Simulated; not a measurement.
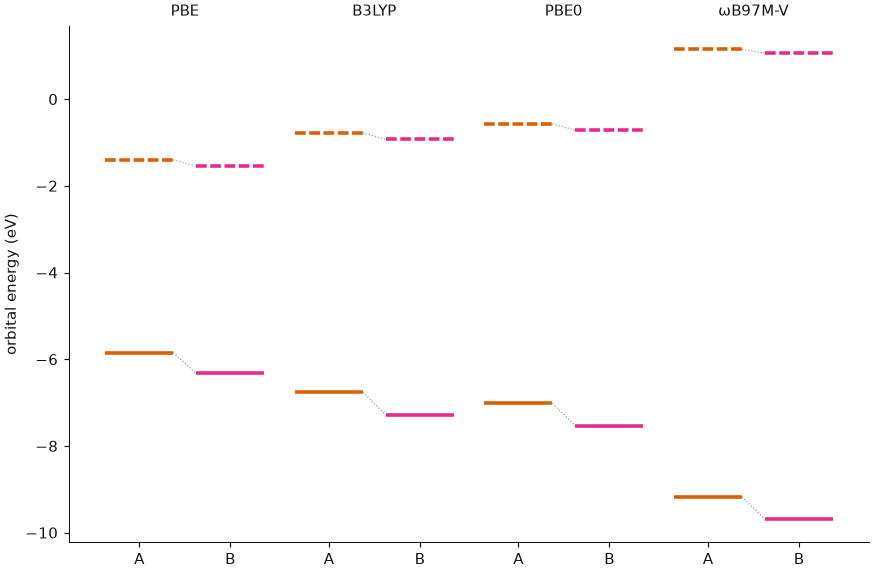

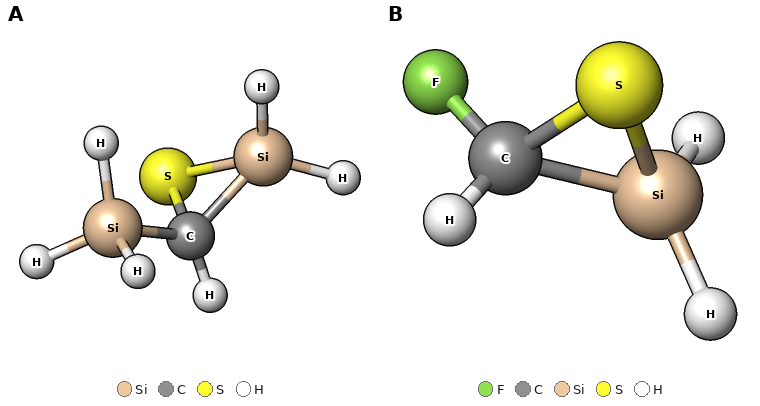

One change: A, CH₆SSi₂ (SMILES [SiH3][C@@H]1[SiH2]S1), becomes B, CH₃FSSi (SMILES F[C@H]1[SiH2]S1). SiH₃ on C is replaced by F. HOMO (solid) and LUMO (dashed) computed in def2-TZVPP at PBE0-D4/def2-TZVP geometries, both minima by their frequencies, gas phase. Empty levels above zero depend strongly on the basis.

Question: What does the change do to HOMO and LUMO?

Answer: PBE: the HOMO falls by 0.48 eV, the LUMO falls by 0.14 eV, and the separation goes from 4.44 to 4.78 eV. B3LYP: the HOMO falls by 0.51 eV, the LUMO falls by 0.16 eV, and the separation goes from 5.99 to 6.35 eV. PBE0: the HOMO falls by 0.51 eV, the LUMO falls by 0.15 eV, and the separation goes from 6.45 to 6.81 eV. ωB97M-V: the HOMO falls by 0.51 eV, the LUMO falls by 0.09 eV, and the separation goes from 10.32 to 10.74 eV.

Question: Do the functionals agree on the effect?

Answer: They agree on the direction for both levels; the HOMO shift lies between −0.51 and −0.48 eV and the LUMO shift between −0.16 and −0.09 eV, while the separations themselves differ by up to 6.0 eV between functionals.
